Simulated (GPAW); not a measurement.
## LaS (Fm-3m): the S K absorption edge

Aim: the near-edge shape at the S K edge of LaS (Fm-3m), and what the core hole does to it.

Method: X-ray absorption from dipole matrix elements to empty bands, plane-wave PAW LDA, without spin-orbit coupling, in GPAW 26.7.0.

### Step 1. Set-up

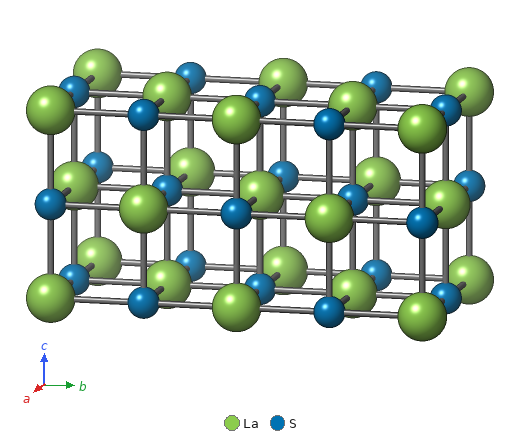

Start, viewed slightly off an axis; lanthanum green, sulfur blue. 1×2×1 cells are drawn. This picture shows the conventional cell, with its axes. Some periodic images of atoms are drawn too.

### Step 2. Ground state of the crystal

The ground state comes first: it tells whether the system has a gap, which decides how the excited electron is treated.

File scf.py:

```python
import numpy as np
from ase import Atoms
from ase.parallel import parprint, paropen
from gpaw import GPAW, PW, FermiDirac, Mixer, MixerDif, setup_paths
from gpaw.test import gen
setup_paths.insert(0, '.')
gen('S', name='nch1s', xcname='LDA', corehole=(1, 0, 0), write_xml=True)
from gpaw.mpi import world
world.barrier()

atoms = Atoms('LaS',
    cell=[[0, 2.927, 2.927],
     [2.927, 0, 2.927],
     [2.927, 2.927, 0]],
    scaled_positions=[[0, 0, 0],
     [0.5, 0.5, 0.5]],
    pbc=True)
atoms.calc = calc = GPAW(legacy_gpaw=True, mode=PW(430), xc='LDA', setups={1: 'nch1s'},
    kpts={'size': (7, 7, 7), 'gamma': True}, occupations=FermiDirac(0.05),
    charge=0, mixer=Mixer(0.1, 5, 50), maxiter=150,
    convergence={'density': 0.0001}, txt='scf.txt')
energy = atoms.get_potential_energy() + calc.get_reference_energy()
ef = calc.get_fermi_level()
out = dict(energy=energy, fermi=ef, forces=atoms.get_forces().tolist())
parprint(f'all-electron energy {energy:.4f} eV, Fermi level {ef:.4f} eV')
ev = np.array([[calc.get_eigenvalues(k, s) for k in range(len(calc.get_ibz_k_points()))] for s in range(calc.get_number_of_spins())])
out['homo'], out['lumo'], out['counts'] = ev[ev < ef].max(), ev[ev > ef].min(), sorted(set((ev < ef).sum((0, 2)).tolist()))
out['filled'] = (ev[:, 0] < ef).sum(1).tolist()
import json
with paropen('out.json', 'w') as f:
    json.dump(out, f)
```

Command:

```sh
OMP_NUM_THREADS=1 mpirun -n 4 gpaw python scf.py
```

Numbers of over 12 decimals in the logs are rounded to 6 here.

Log:

```text
Input parameters:
  convergence: {density: 0.0001}
  kpts: {gamma: True,
         size: (7, 7, 7)}
  maxiter: 150
  mixer: {backend: pulay,
          beta: 0.1,
          method: separate,
          nmaxold: 5,
          weight: 50}
  mode: {ecut: 430.0,
         name: pw}
  occupations: {fixmagmom: False,
                name: fermi-dirac,
                width: 0.05}
  setups: {1: nch1s}

Initialize ...

[... PAW data sets ...]

Reference energy: -241763.206854  # eV

Spin-paired calculation

[... convergence settings ...]
Symmetries present (total): 48
  [... symmetry matrices ...]

343 k-points: 7 x 7 x 7 Monkhorst-Pack grid
20 k-points in the irreducible part of the Brillouin zone
       k-points in crystal coordinates                weights
   0:     0.00000000    0.00000000    0.00000000          1/343
   1:     0.14285714    0.14285714    0.00000000          6/343
   2:     0.14285714    0.14285714    0.14285714          8/343
   3:     0.28571429    0.14285714    0.14285714         12/343
   4:     0.28571429    0.28571429    0.00000000          6/343
   5:     0.28571429    0.28571429    0.14285714         24/343
   6:     0.28571429    0.28571429    0.28571429          8/343
   7:     0.42857143   -0.28571429   -0.28571429         12/343
   8:     0.42857143    0.28571429   -0.42857143         48/343
   9:     0.42857143    0.28571429   -0.28571429         24/343
          ...
  19:     0.42857143    0.42857143    0.42857143          8/343

Wave functions: Plane wave expansion
  Cutoff energy: 430.000 eV
  Number of coefficients (min, max): 965, 1024
  Pulay-stress correction: 0.000000 eV/Ang^3 (de/decut=0.000000)
  Using FFTW library
  Wavefunction extrapolation:
    Improved wavefunction reuse through dual PAW basis

Occupation numbers: Fermi-Dirac:
  width: 0.0500  # eV

Eigensolver
   Davidson(niter=2)

Densities:
  Coarse grid: 20*20*20 grid
  Fine grid: 40*40*40 grid
  Total Charge: 0.000000

Density mixing:
  Method: separate
  Backend: pulay
  Linear mixing parameter: 0.1
  old densities: 5
  Width of damping distribution: 1.1
  Damping of long wavelength oscillations: 50

[... Hamiltonian set-up ...]
Number of atoms: 2
Number of atomic orbitals: 24
Number of bands in calculation: 15
Number of valence electrons: 17
Bands to converge: occupied

... initialized

Initializing position-dependent things.

Density initialized from atomic densities
Creating initial wave functions:
  15 bands from LCAO basis set

                S

       La

Atomic positions and initial magnetic moments

Positions:
   0 La     0.000000    0.000000    0.000000    ( 0.0000,  0.0000,  0.0000)
   1 S      2.927000    2.927000    2.927000    ( 0.0000,  0.0000,  0.0000)

Unit cell:
           periodic     x           y           z      points  spacing
  1. axis:    yes    0.000000    2.927000    2.927000    20     0.1690
  2. axis:    yes    2.927000    0.000000    2.927000    20     0.1690
  3. axis:    yes    2.927000    2.927000    0.000000    20     0.1690

  Lengths:   4.139403   4.139403   4.139403
  Angles:   60.000000  60.000000  60.000000

Effective grid spacing dv^(1/3) = 0.1844

iter:   1   -14.640407
iter:   2   -14.637046   -0.88  -1.21
iter:   3   -14.570988   -0.38  -1.27
iter:   4   -14.589022   -0.91  -1.68
iter:   5   -14.652633   -1.16  -1.80
iter:   6   -14.603725   -1.10  -1.67
iter:   7   -14.609798   -1.63  -1.89
iter:   8   -14.577238   -1.68  -1.81
iter:   9   -14.578889   -2.37  -2.57
iter:  10   -14.579404c  -2.84  -2.49
iter:  11   -14.581298c  -2.98  -2.42
iter:  12   -14.576824c  -2.71  -2.30
iter:  13   -14.576991c  -3.13  -3.21
iter:  14   -14.577030c  -3.57  -3.48
iter:  15   -14.577053c  -3.94  -3.54
iter:  16   -14.577047c  -4.43  -3.44
iter:  17   -14.577053c  -4.71  -3.60
iter:  18   -14.577053c  -4.40  -3.55
iter:  19   -14.577059c  -4.81  -3.81
iter:  20   -14.577051c  -5.16  -3.62
iter:  21   -14.577057c  -4.92  -4.11c
iter:  22   -14.577053c  -5.44  -4.02c
iter:  23   -14.577054c  -5.79  -4.78c
iter:  24   -14.577055c  -5.88  -4.79c
iter:  25   -14.577054c  -6.15  -4.57c
iter:  26   -14.577054c  -6.42  -4.63c
iter:  27   -14.577054c  -6.67  -4.75c
iter:  28   -14.577053c  -6.77  -4.88c
iter:  29   -14.577053c  -7.33  -5.26c
iter:  30   -14.577053c  -7.62c -5.34c

Converged after 30 iterations.

Dipole moment: (-0.000000, -0.000000, 0.000000) |e|*Ang

Energy contributions relative to reference atoms: (reference = -241763.206854)

Kinetic:        +18.776017
Potential:      -16.231062
External:        +0.000000
XC:             -16.485934
Entropy (-ST):   -0.013174
Local:           -0.629487
SIC:             +0.000000
--------------------------
Free energy:    -14.583640
Extrapolated:   -14.577053

Showing only first 2 kpts
 Kpt  Band  Eigenvalues  Occupancy
  0     6      7.00220    2.00000
  0     7      7.00220    2.00000
  0     8     10.37400    0.30170
  0     9     10.37400    0.30170

  1     6      6.88582    2.00000
  1     7      6.88582    2.00000
  1     8      9.74463    1.99996
  1     9     11.02005    0.00000

Fermi level: 10.28761

No gap
No difference between direct/indirect transitions

Forces in eV/Ang:
  0 La    0.00000   -0.00000    0.00000
  1 S    -0.00000    0.00000    0.00000
Scalar-relativistic atomic LDA calculation for S (Sulfur, Z=16)
Core hole in 1s state (1s occupation: 2.0)
450 radial gridpoints.
|------------------------------------------------|
|------------------------------------------------|
[... the atom generator's iteration count ...]

Energy contributions:
-------------------------
Kinetic:     +398.923399
XC:           -24.210329
Potential:   -772.509196
-------------------------
Total:       -397.796126

state      eigenvalue         ekin         rmax
-----------------------------------------------
1s^2.0 :   -88.078630   121.519046        0.063
2s^2.0 :    -7.745453    18.438857        0.389
2p^6.0 :    -5.751715    17.606302        0.325
3s^2.0 :    -0.634959     2.788351        1.406
3p^4.0 :    -0.261139     1.948270        1.598
-----------------------------------------------
(units: Bohr and Hartree)

Generating PAW setup
Kinetic energy of the core from tauc = 386.637961197899
Cutoffs:
rc(s)=1.840
rc(p)=1.850
rc(d)=1.700
rc(vbar)=1.720
rc(comp)=1.430
rc(nct)=1.850

Kinetic energy of the core states: 385.553617
Charge: 0.0
Core electrons: 10.0
Valence electrons: 6.0
Pseudo-core charge: 0.059824
Shape function alpha=4.890
Pseudo-electron charge 6.430847
state    eigenvalue         norm
--------------------------------
3s(2) :    -0.634959     1.191395
*s    :     0.365041
3p(4) :    -0.261139     0.997058
*p    :     0.738861
*d    :     0.000000
--------------------------------

Diagonalizing with gridspacing h=0.050

state   all-electron     PAW
-------------------------------
3s:      -0.634959    -0.635587
3p:      -0.261139    -0.261554
*d:                    0.043150
*f:                    0.074695
-------------------------------
all-electron energy -241777.7839 eV, Fermi level 10.2876 eV
```

Run time: 8.6 s. Hardware: 4 MPI ranks of Intel Xeon Platinum 8559C (Emerald Rapids), shared host; peak memory 0.19 GiB.

The mesh shows no gap, so the system is treated as a metal and the core electron is put at the Fermi level (neutral cell).

### Step 3. Spectrum without a core hole, S atom 2

Without a hole the spectrum is the empty density of states of the right symmetry on the absorber, weighted by matrix elements. It needs only the small cell and serves as the baseline. The data set with a hole of occupation 0 only carries the core orbital.

The absorber has 6 La at 2.93 Å (octahedral, site symmetry m-3m).

File xas.py:

```python
import numpy as np
from ase import Atoms
from ase.parallel import parprint, paropen
from gpaw import GPAW, PW, FermiDirac, Mixer, MixerDif, setup_paths
from gpaw.test import gen
setup_paths.insert(0, '.')
gen('S', name='nch1s', xcname='LDA', corehole=(1, 0, 0), write_xml=True)
from gpaw.mpi import world
world.barrier()

atoms = Atoms('LaS',
    cell=[[0, 2.927, 2.927],
     [2.927, 0, 2.927],
     [2.927, 2.927, 0]],
    scaled_positions=[[0, 0, 0],
     [0.5, 0.5, 0.5]],
    pbc=True)
atoms.calc = calc = GPAW(legacy_gpaw=True, mode=PW(430), xc='LDA', setups={1: 'nch1s'},
    kpts={'size': (10, 10, 10), 'gamma': True}, occupations=FermiDirac(0.1),
    charge=0, mixer=Mixer(0.1, 5, 50), maxiter=150,
    convergence={'density': 0.0001}, txt='scf.txt')
energy = atoms.get_potential_energy() + calc.get_reference_energy()
ef = calc.get_fermi_level()
out = dict(energy=energy, fermi=ef, forces=atoms.get_forces().tolist())
parprint(f'all-electron energy {energy:.4f} eV, Fermi level {ef:.4f} eV')
ev = np.array([[calc.get_eigenvalues(k, s) for k in range(len(calc.get_ibz_k_points()))] for s in range(calc.get_number_of_spins())])
out['homo'], out['lumo'], out['counts'] = ev[ev < ef].max(), ev[ev > ef].min(), sorted(set((ev < ef).sum((0, 2)).tolist()))
out['filled'] = (ev[:, 0] < ef).sum(1).tolist()

from ase.units import Ha
from gpaw.xas import dipole_matrix_elements
nb = int(calc.get_number_of_electrons() / 2) + 38
top = nb
nscf = calc.fixed_density(kpts={'size': (6, 6, 6), 'gamma': True},
    convergence={'eigenstates': 1.0}, txt='nscf.txt')
nscf.diagonalize_full_hamiltonian(nbands=nb)
cell = atoms.cell.array
ops = [cell.T @ U.T @ np.linalg.inv(cell.T) for U in nscf.wfs.kd.symmetry.op_scc]
E = np.arange(-25, 34, 0.1)
fwhm = np.interp(E, [4, 25], [0.9, 3.5])
Y, X, zero, highest = 0, 0, 1e9, 1e9
for spin in range(nscf.get_number_of_spins()):
    wfs = nscf.wfs
    A = dipole_matrix_elements(wfs.setups[1])
    eps = np.zeros((wfs.kd.nibzkpts, nb))
    d = np.zeros((3, A.shape[1], wfs.kd.nibzkpts, nb), complex)
    for kpt in wfs.kpt_u:
        if kpt.s == spin and 1 in kpt.P_ani:
            eps[kpt.k] = kpt.eps_n * Ha
            d[:, :, kpt.k] = (kpt.weight * wfs.nspins / 2) ** 0.5 * np.inner(A, kpt.P_ani[1])
    world.sum(eps)
    world.sum(d)
    T = np.einsum('amkn,bmkn->abkn', d, d.conj()).real
    T = sum(np.einsum('ai,ijkn,bj->abkn', R, T, R) for R in ops) / len(ops)
    empty = eps > ef
    zero, highest = min(zero, eps[empty].min()), min(highest, eps[:, top - 1].min())
    lines = [(eps, T, empty)] if spin == 0 else lines + [(eps, T, empty)]
for eps, T, empty in lines:
    f = np.einsum('aakn->akn', T).reshape(3, -1)
    x = eps.ravel() - zero
    w = np.interp(x, E, fwhm) / 2.35482
    g = np.exp(-0.5 * ((E[:, None] - x) / w) ** 2) / (w * (2 * np.pi) ** 0.5)
    Y = Y + (f * empty.ravel()) @ g.T
    X = X + (f * ~empty.ravel()) @ g.T
out.update(E=E.round(2).tolist(), xas=Y.tolist(), xes=X.tolist(), zero=zero, valid=highest - zero, nk=len(eps), nb=nb)
for i in range(0, len(E), 10):
    parprint(f'{E[i]:7.2f}', *(f'{v:10.3e}' for v in Y[:, i]))
import json
with paropen('out.json', 'w') as f:
    json.dump(out, f)
```

Command:

```sh
OMP_NUM_THREADS=1 mpirun -n 4 gpaw python xas.py
```

Log:

```text
Input parameters:
  convergence: {density: 0.0001}
  kpts: {gamma: True,
         size: (10, 10, 10)}
  maxiter: 150
  mixer: {backend: pulay,
          beta: 0.1,
          method: separate,
          nmaxold: 5,
          weight: 50}
  mode: {ecut: 430.0,
         name: pw}
  occupations: {fixmagmom: False,
                name: fermi-dirac,
                width: 0.1}
  setups: {1: nch1s}

Initialize ...

[...]
*p    :     0.738861
*d    :     0.000000
--------------------------------

Diagonalizing with gridspacing h=0.050

state   all-electron     PAW
-------------------------------
3s:      -0.634959    -0.635587
3p:      -0.261139    -0.261554
*d:                    0.043150
*f:                    0.074695
-------------------------------
all-electron energy -241777.7944 eV, Fermi level 10.2008 eV
[...]
32.00  1.404e-06  1.404e-06  1.404e-06
  33.00  7.873e-07  7.873e-07  7.873e-07
[key lines of the parts left out:]
Converged after 28 iterations.
Dipole moment: (0.000000, -0.000000, 0.000000) |e|*Ang
Free energy:    -14.606774
Fermi level: 10.20083
```

It took 20 s on 4 MPI ranks; peak memory 0.35 GiB; 77 s of CPU time.

The S K spectrum, S atom 2, no core hole (energy from the lowest empty level; intensity scaled to a mean of 1 over the first 20 eV):

| E (eV) | intensity |
| --- | --- |
| -2.0 | 0.00 |
| -0.5 | 0.06 |
| 1.0 | 0.38 |
| 2.5 | 1.72 |
| 4.0 | 1.48 |
| 5.5 | 0.99 |
| 7.0 | 1.99 |
| 8.5 | 1.15 |
| 10.0 | 0.77 |
| 11.5 | 0.70 |
| 13.0 | 0.87 |
| 14.5 | 0.73 |
| 16.0 | 0.87 |
| 17.5 | 0.74 |
| 19.0 | 0.76 |
| 20.5 | 0.79 |
| 22.0 | 0.85 |
| 23.5 | 1.11 |
| 25.0 | 1.37 |
| 26.5 | 1.27 |
| 28.0 | 1.00 |

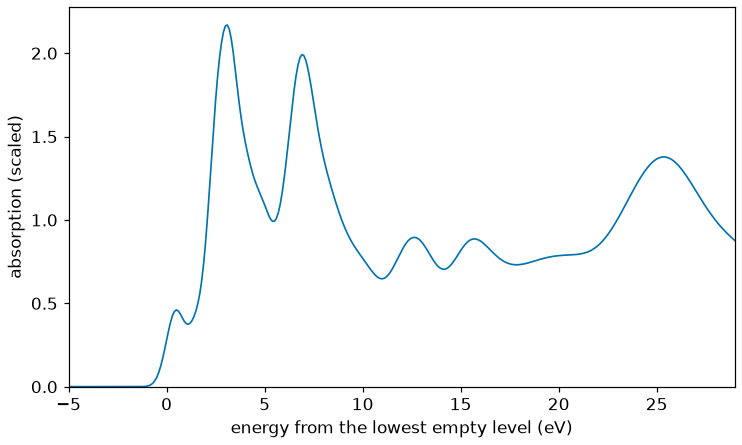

The S K edge, S atom 2, no core hole: main maxima at 3.1, 6.9 and 12.6 eV.

Main maxima below 24 eV (height): 0.5 eV (0.46), 3.1 eV (2.17), 6.9 eV (1.99), 12.6 eV (0.89) and 15.7 eV (0.89). A K edge sees empty p states on the absorber.

The same matrix elements for filled bands give the S K emission of S atom 2 (ground-state approximation; energy from the lowest empty level, largest value 1):

| E (eV) | emission |
| --- | --- |
| -24.0 | 0.00 |
| -22.5 | 0.00 |
| -21.0 | 0.00 |
| -19.5 | 0.00 |
| -18.0 | 0.00 |
| -16.5 | 0.01 |
| -15.0 | 0.00 |
| -13.5 | 0.00 |
| -12.0 | 0.00 |
| -10.5 | 0.00 |
| -9.0 | 0.00 |
| -7.5 | 0.00 |
| -6.0 | 0.06 |
| -4.5 | 0.88 |
| -3.0 | 0.12 |
| -1.5 | 0.01 |
| 0.0 | 0.01 |
| 1.5 | 0.00 |
| 3.0 | 0.00 |

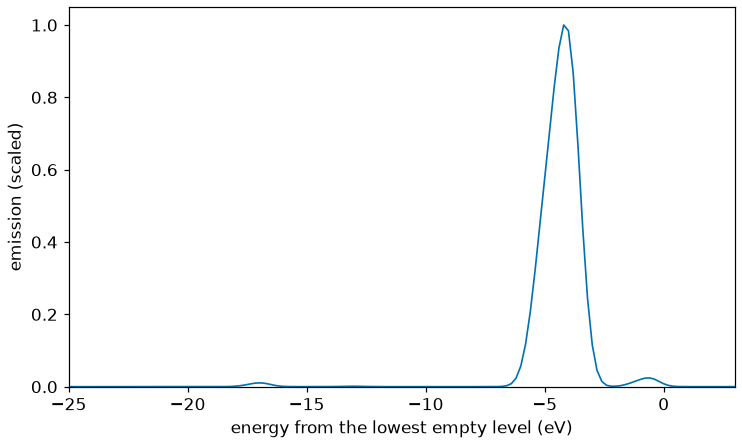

X-ray emission from the filled bands.

Emission maxima: -4.2 eV (1.00).

### Step 4. Supercell without a hole, the energy reference

The photon energy needs a difference of total energies, so the cell and mesh of the coming hole run are first run without a hole.

scf.py, as its differences from that of step 2:

```diff
@@ -10,11 +10,21 @@
 
-atoms = Atoms('LaS',
-    cell=[[0, 2.927, 2.927],
-     [2.927, 0, 2.927],
-     [2.927, 2.927, 0]],
+atoms = Atoms('La6S6',
+    cell=[[5.854, -2.927, 2.927],
+     [2.927, 2.927, 5.854],
+     [-2.927, -5.854, 2.927]],
     scaled_positions=[[0, 0, 0],
-     [0.5, 0.5, 0.5]],
+     [0.33333333, 0.33333333, 0],
+     [0.16666667, 0.16666667, 0.5],
+     [0.66666667, 0.66666667, 0],
+     [0.5, 0.5, 0.5],
+     [0.83333333, 0.83333333, 0.5],
+     [0.08333333, 0.58333333, 0.75],
+     [0.41666667, 0.91666667, 0.75],
+     [0.25, 0.75, 0.25],
+     [0.75, 0.25, 0.75],
+     [0.58333333, 0.08333333, 0.25],
+     [0.91666667, 0.41666667, 0.25]],
     pbc=True)
-atoms.calc = calc = GPAW(legacy_gpaw=True, mode=PW(430), xc='LDA', setups={1: 'nch1s'},
-    kpts={'size': (7, 7, 7), 'gamma': True}, occupations=FermiDirac(0.05),
+atoms.calc = calc = GPAW(legacy_gpaw=True, mode=PW(430), xc='LDA', setups={6: 'nch1s'},
+    kpts={'size': (3, 3, 3), 'gamma': True}, occupations=FermiDirac(0.1),
     charge=0, mixer=Mixer(0.1, 5, 50), maxiter=150,
```

Command:

```sh
OMP_NUM_THREADS=1 mpirun -n 4 gpaw python scf.py
```

Log:

```text
Input parameters:
  convergence: {density: 0.0001}
  kpts: {gamma: True,
         size: (3, 3, 3)}
  maxiter: 150
  mixer: {backend: pulay,
          beta: 0.1,
          method: separate,
          nmaxold: 5,
          weight: 50}
  mode: {ecut: 430.0,
         name: pw}
  occupations: {fixmagmom: False,
                name: fermi-dirac,
                width: 0.1}
  setups: {6: nch1s}

Initialize ...

[...]
3s(2) :    -0.634959     1.191395
*s    :     0.365041
3p(4) :    -0.261139     0.997058
*p    :     0.738861
*d    :     0.000000
--------------------------------

Diagonalizing with gridspacing h=0.050

state   all-electron     PAW
-------------------------------
3s:      -0.634959    -0.635587
3p:      -0.261139    -0.261554
*d:                    0.043150
*f:                    0.074695
-------------------------------
all-electron energy -1450666.7904 eV, Fermi level 10.1517 eV
[key lines of the parts left out:]
Converged after 41 iterations.
Dipole moment: (0.000000, 0.000000, -0.000000) |e|*Ang
Free energy:    -87.646858
Fermi level: 10.15168
```

Run time: 2.3 min. Hardware: 4 MPI ranks; peak memory 0.37 GiB; 9.2 min of CPU time.

Reference energy: -1450666.790 eV with the cores included.

[end of part 1 of 3]

[Banner, clock and machine lines of the logs are left out without a mark of their own.]

[Logs are printed without paths, hosts, clocks, repeated set-up lines and the standing remarks that a program may print on its own settings, such as how far it seeks lower states.]

[Hosts, paths, dates, database ids (printed as entryN), source tags and the programs' standing remarks are cut or masked in the printed files.]

[Lists of maxima count a maximum above −3 eV only where it reaches 4 % of the highest in the window and stands out from its surroundings by 2 % of it (1.5 % where it reaches 55 %); shoulders and weaker maxima are passed over, and of the rest the first, up to two pre-edge ones and the few strongest are named.]
